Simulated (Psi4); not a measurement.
# C2H8BN (SMILES BN(C)C), step by step, part 2 of 2

Psi4 1.11. The steps go on from the part before.

## Step 5: The doublet anion: the energy at UMP2/def2-SVPD (density fitting, density fitting for correlation) (run 4)

Input file job.dat:

```
memory 1.6 GB

molecule geom {
  -1 2
  B
  N 1 1.397705
  C 2 1.455606 1 123.4822
  C 2 1.455605 1 123.48233 3 179.99653
  H 1 1.202933 2 118.75914 4 0.0042
  H 1 1.202932 5 122.48167 2 -179.98699
  H 3 1.102266 2 110.5462 1 120.35525
  H 3 1.094728 7 108.97135 2 120.94263
  H 3 1.102264 8 108.97157 7 -117.38852
  H 4 1.102266 2 110.54624 1 -120.35265
  H 4 1.094728 10 108.97139 2 -120.94264
  H 4 1.102264 11 108.97134 10 117.3885
  units angstrom
  symmetry c1
}

set {
  reference uhf
  num_frozen_docc 4
}

energy('mp2/def2-SVPD')
```

The run is started by

```
$ psi4 -i job.dat -o job.out -n 1
```

job.out:

```text
[...]
  Running in c1 symmetry.
[...]
  Nuclear repulsion =  121.106386170039698
[...]
  Multiplicity = 2
[...]
  Nalpha       = 17
  Nbeta        = 16
[...]
    Number of basis functions: 144
[...]
   @DF-UHF iter   1:  -159.14502799662066   -5.12318e-01   3.51682e-03 ADIIS/DIIS
[...]
   @DF-UHF iter  19:  -159.33131273884442    1.96621e-10   3.01365e-09 DIIS
[...]
   @S^2 Observed:                7.600216366E-01
[...]
    Orbital Energies [Eh]
    ---------------------
    Alpha Occupied:
       1A    -15.332258     2A    -11.089701     3A    -11.089680
       4A     -7.317396     5A     -0.998830     6A     -0.770377
       7A     -0.679185     8A     -0.503247     9A     -0.455917
      10A     -0.433041    11A     -0.381463    12A     -0.377142
      13A     -0.344700    14A     -0.298401    15A     -0.214177
      16A     -0.201850    17A      0.074426
    Alpha Virtual:
      18A      0.226197    19A      0.249654    20A      0.252621
      21A      0.323004    22A      0.324998    23A      0.337857
      24A      0.346995    25A      0.350871    26A      0.364870
[...]
  @DF-UHF Final Energy:  -159.33131273884442
   => Energetics <=
    Nuclear Repulsion Energy =            121.1063861700396984
    One-Electron Energy =                -460.0911264027031393
    Two-Electron Energy =                 179.6534274938190379
    Total Energy =                       -159.3313127388444173
  UHF NO Occupations:
  HONO-2 :   15  A 1.9990777
  HONO-1 :   16  A 1.9965208
[...]
 Multipole Moments:
 ------------------------------------------------------------------------------------
     Multipole            Electronic (a.u.)      Nuclear  (a.u.)        Total (a.u.)
 ------------------------------------------------------------------------------------
 L = 1.  Multiply by 2.5417464519 to convert [e a0] to [Debye]
 Dipole X            :         -0.0028736            0.0003127           -0.0025608
 Dipole Y            :         -0.0000027            0.0000001           -0.0000026
 Dipole Z            :          0.1905870            2.6587034            2.8492904
 Magnitude           :                                                    2.8492916
[...]
```

Wall time 5.7 s (1 thread of Intel Xeon Platinum 8259CL at 2.50GHz (Skylake/Cascade Lake), shared host); peak memory 0.27 GiB.

## Step 6: The doublet anion: a structure relaxation at UMP2/def2-SVPD (density fitting, density fitting for correlation) (run 5)

Input file c2h8bn.inp:

```
memory 1600 mb

molecule molecule1 {
  -1 2
  B     -0.115273     1.584222     0.019967
  N     -0.008542     0.190679     0.004935
  C     -0.581769    -0.669701     1.029603
  C      0.687262    -0.550216    -1.037042
  H      0.391590     2.213152    -0.871428
  H     -0.710722     2.109363     0.923689
  H     -1.306753    -1.370836     0.584858
  H     -1.091080    -0.062721     1.784988
  H      0.205763    -1.265148     1.519728
  H     -0.001282    -1.247886    -1.541179
  H      1.097055     0.143301    -1.778347
  H      1.511212    -1.142266    -0.606264
  units angstrom
  symmetry c1
}

set globals {
  basis           def2-SVPD
  reference       uhf
  geom_maxiter    50
  num_frozen_docc 4
}

opt('mp2')
print_variables()
```

The run is started by

```
$ psi4 -i c2h8bn.inp -o c2h8bn.out -n 1
```

c2h8bn.out (excerpt; [...] marks lines left out):

```text
[...]
  Running in c1 symmetry.
[...]
  Nuclear repulsion =  121.106401641611143
[...]
  Multiplicity = 2
[...]
  Nalpha       = 17
  Nbeta        = 16
[...]
    Number of basis functions: 144
[...]
   @DF-UHF iter   1:  -159.14502801114335   -5.12316e-01   3.51682e-03 DIIS/ADIIS
[...]
	Warning: cc_lambda option is changed to TRUE
	For this residual convergence, default PCG convergence is:     1.00e-07
[...]
	DF-SCS-MP2 Total Energy (a.u.)     :  -159.92626876035473
	DF-SOS-MP2 Total Energy (a.u.)     :  -159.92586479421641
[...]
   @DF-UHF iter  15:  -159.35397077848637    5.68434e-14   5.10040e-11 DIIS
[...]
   @S^2 Observed:                7.564490304E-01
[...]
  @DF-UHF Final Energy:  -159.35397077848637
   => Energetics <=
    Nuclear Repulsion Energy =            120.6466388647197334
    One-Electron Energy =                -459.1141308419732923
    Two-Electron Energy =                 179.1135211987671596
    Total Energy =                       -159.3539707784863708
  UHF NO Occupations:
  HONO-2 :   15  A 1.9992083
  HONO-1 :   16  A 1.9980735
[...]
 Multipole Moments:
 ------------------------------------------------------------------------------------
     Multipole            Electronic (a.u.)      Nuclear  (a.u.)        Total (a.u.)
 ------------------------------------------------------------------------------------
 L = 1.  Multiply by 2.5417464519 to convert [e a0] to [Debye]
 Dipole X            :         -1.1610000            0.3308026           -0.8301974
 Dipole Y            :          0.2140843           -2.5359455           -2.3218613
 Dipole Z            :         -0.7005443            0.0565126           -0.6440317
 Magnitude           :                                                    2.5485377
[...]
	DF-SCS-MP2 Total Energy (a.u.)     :  -159.94992292119952
	DF-SOS-MP2 Total Energy (a.u.)     :  -159.94962924902379
	DF-SCS(N)-MP2 Total Energy (a.u.)  :  -159.59745034637717
[...]
	DF-MP2 Total Energy (a.u.)         :  -159.95051026555100
[...]
```

On the terminal:

```text
Optimizer: Optimization complete!
```

It took 6 min on 1 thread of Intel Xeon Platinum 8259CL at 2.50GHz (Skylake/Cascade Lake), shared host; peak memory 0.79 GiB.

Step by step:

| step | energy from the first frame kept (eV) | largest force (eV/Å) |
| --- | --- | --- |
| 0 | 0.0000 | 4.1753 |
| 1 | -0.2187 | 1.2197 |
| 2 | -0.2420 | 0.3459 |
| 3 | -0.2760 | 0.9726 |
| 4 | -0.1363 | 2.3482 |
| 5 | -0.3672 | 1.7392 |
| 6 | -0.4102 | 1.0810 |
| 7 | -0.2797 | 3.8125 |
| 8 | -0.4691 | 1.2538 |
| 9 | -0.5104 | 0.7148 |
| 10 | -0.5752 | 0.8096 |
| 11 | -0.6228 | 0.3968 |
| 12 | -0.6357 | 0.1337 |
| 13 | -0.6349 | 0.1952 |
| 14 | -0.6374 | 0.0346 |
| 15 | -0.6377 | 0.0051 |
| 16 | -0.6377 | 0.0019 |

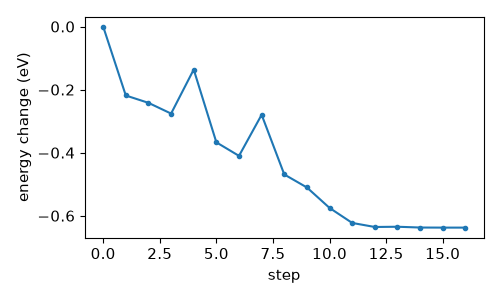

Energy along the run.

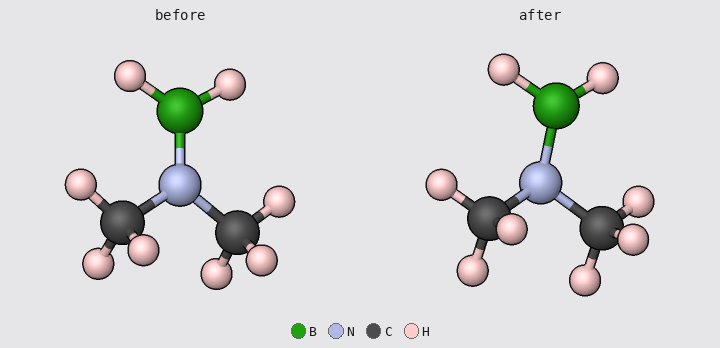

Before and after, at one scale.

After the run. Bond lengths: B1–N2 1.496 Å, N2–C3 1.441 Å, N2–C4 1.441 Å, B1–H5 1.221 Å, B1–H6 1.221 Å, C3–H7 1.108 Å, C3–H8 1.099 Å, C3–H9 1.119 Å, C4–H10 1.108 Å, C4–H11 1.099 Å, C4–H12 1.119 Å. Some angles: B1–N2–C3 116.5°, B1–N2–C4 116.5°, C3–N2–C4 110.8°, N2–B1–H5 115.0°, N2–B1–H6 115.0°, N2–C3–H7 111.1°, N2–C3–H8 109.8°, N2–C3–H9 112.1°, N2–C4–H10 111.1°, N2–C4–H11 109.8°.

## Step 7: Results

This closing draws on all 2 parts.

| quantity | value |
| --- | --- |
| run 1, MP2/def2-SVPD: total energy at the end | -160.01322 Eh |
| run 1, MP2/def2-SVPD: correlation energy (4 core orbitals frozen) | -576.3 mEh |
| doublet cation, run 2: total energy | -159.65172 Eh |
| doublet cation, run 2: HOMO energy (Hartree–Fock orbitals) (highest over α and β) | -18.74 eV |
| doublet cation, run 2: LUMO energy (Hartree–Fock orbitals) (lowest over α and β) | -6.60 eV |
| doublet cation, run 2: correlation energy (4 core orbitals frozen) | -519.4 mEh |
| doublet cation, run 2: ⟨S²⟩ of the reference determinant | 0.763 |
| doublet cation, run 3: total energy at the end | -159.66307 Eh |
| doublet cation, run 3: HOMO energy (Hartree–Fock orbitals) (highest over α and β) | -19.03 eV |
| doublet cation, run 3: LUMO energy (Hartree–Fock orbitals) (lowest over α and β) | -6.01 eV |
| doublet cation, run 3: correlation energy (4 core orbitals frozen) | -519.1 mEh |
| doublet cation, run 3: ⟨S²⟩ of the reference determinant | 0.764 |
| doublet anion, run 4: total energy | -159.92708 Eh |
| doublet anion, run 4: HOMO energy (Hartree–Fock orbitals) (highest over α and β) | 2.03 eV |
| doublet anion, run 4: LUMO energy (Hartree–Fock orbitals) (lowest over α and β) | 6.16 eV |
| doublet anion, run 4: correlation energy (4 core orbitals frozen) | -595.8 mEh |
| doublet anion, run 4: ⟨S²⟩ of the reference determinant | 0.760 |
| doublet anion, run 5: total energy at the end | -159.95051 Eh |
| doublet anion, run 5: HOMO energy (Hartree–Fock orbitals) (highest over α and β) | 0.55 eV |
| doublet anion, run 5: LUMO energy (Hartree–Fock orbitals) (lowest over α and β) | 6.37 eV |
| doublet anion, run 5: correlation energy (4 core orbitals frozen) | -596.5 mEh |
| doublet anion, run 5: ⟨S²⟩ of the reference determinant | 0.756 |
| adiabatic electron affinity (to the doublet anion, no zero-point term) | -1.707 eV |
| adiabatic ionisation energy (to the doublet cation, no zero-point term) | 9.528 eV |

What this shows: The adiabatic electron affinity (to the doublet anion, no zero-point term) is −1.71 eV (−39 kcal/mol). A negative value puts this state of the anion above the relaxed parent: the electron is not bound at this level, and such a value depends on the basis. The adiabatic ionisation energy (to the doublet cation, no zero-point term) is 9.53 eV (220 kcal/mol). The optimisation (run 1, MP2/def2-SVPD) took 4 steps and changed the energy by -0.013 eV. The optimisation (doublet cation, run 3) took 6 steps and changed the energy by -0.309 eV. The HOMO (doublet anion, run 4) lies at positive energy, 2.03 eV: the electron is unbound at this level or held by a compact basis; values depend on the basis.
